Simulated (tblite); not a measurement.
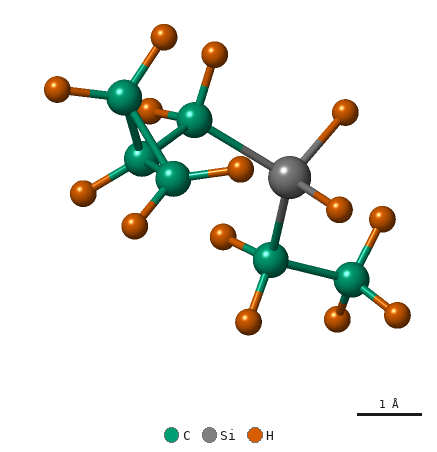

Starting structure of C$_{6}$H$_{14}$Si. The picture is a ball-and-stick view, seen from a free direction.

Computed with GFN2-xTB geometry optimisation, gas phase (tblite 0.8.0).

```xyz
21

C    -3.4825    0.1186   -0.0283
C    -2.1456   -0.5601    0.1249
Si   -0.7532    0.6906    0.1953
C     0.7785    0.0887    0.9819
C     1.7459   -0.6388    0.1386
C     2.4117   -0.0659   -1.0697
C     3.1710   -0.0681    0.2259
H    -3.6145    0.5557   -1.0215
H    -3.5839    0.9301    0.7303
H    -4.3221   -0.6165    0.1322
H    -2.1978   -1.1620    1.0742
H    -2.0632   -1.2566   -0.7388
H    -1.2843    1.7704    1.0986
H    -0.4998    1.3337   -1.0931
H     1.2872    0.9671    1.4539
H     0.5101   -0.6282    1.8365
H     1.7662   -1.7448    0.1800
H     2.1584    0.9385   -1.4459
H     2.8368   -0.8108   -1.7796
H     3.9911   -0.7740    0.4418
H     3.2810    0.9490    0.7170
```

What does the optimiser find from here?

H21 moves most after the best rigid fit: 0.91 Å. By element the largest moves are H 0.91 Å, C 0.47 Å, Si 0.30 Å. Some distances before and after: Si3–C4 1.824 → 1.907 Å, C7–H21 1.135 → 1.080 Å, C4–H16 1.147 → 1.093 Å, C5–C7 1.538 → 1.499 Å. Bond angles that change, for instance: C7–C6–H19 110.9° → 118.4°, C4–C5–C7 113.1° → 120.2°, C7–C5–H17 110.6° → 116.4°. Among other motions, torsion angles change about C4–C5 by about 30°. After 108 geometry steps the energy has fallen by 16.1 kcal/mol.

Step by step:

```
step  E − E(0), kcal/mol
   0                0.00
   1               -7.20
   2               -9.17
   3              -10.03
   4              -10.68
   5              -11.17
   6              -11.55
   7              -11.76
   8              -11.93
   9              -12.10
  10              -12.28
  15              -12.98
  20              -13.38
  25              -13.69
  31              -14.13
  36              -14.46
  41              -14.65
  46              -14.84
  51              -15.05
  56              -15.33
  62              -15.63
  67              -15.89
  72              -15.98
  77              -16.01
  82              -16.02
  87              -16.04
  93              -16.06
  98              -16.07
 103              -16.08
 108              -16.08
```

The structure at the end:

```xyz
21

C    -3.4357   -0.1631   -0.1436
C    -2.0193   -0.5329    0.2813
Si   -0.8412    0.9629    0.2978
C     0.8410    0.4462    1.0325
C     1.6156   -0.4827    0.1304
C     2.4412    0.0842   -0.9821
C     3.1120   -0.5362    0.2077
H    -3.4391    0.2444   -1.1518
H    -3.8495    0.5899    0.5228
H    -4.0907   -1.0332   -0.1248
H    -2.0562   -0.9878    1.2736
H    -1.6390   -1.3022   -0.3935
H    -1.4158    2.0257    1.1357
H    -0.6524    1.4707   -1.0675
H     1.4404    1.3377    1.2199
H     0.6939   -0.0370    2.0015
H     1.1104   -1.4205   -0.0696
H     2.4807    1.1587   -1.0804
H     2.4805   -0.4392   -1.9254
H     3.6067   -1.4878    0.0813
H     3.6077    0.1189    0.9085
```

After the run, drawn alike:

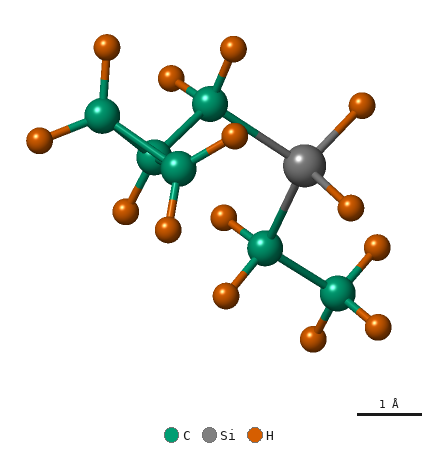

Cost: the GFN2-xTB geometry optimisation behind this (21 atoms in its input) took 1.3 s on one thread of Arm Neoverse N1, with a peak memory of 0.18 GiB. The host was shared with other jobs, which can slow a run.
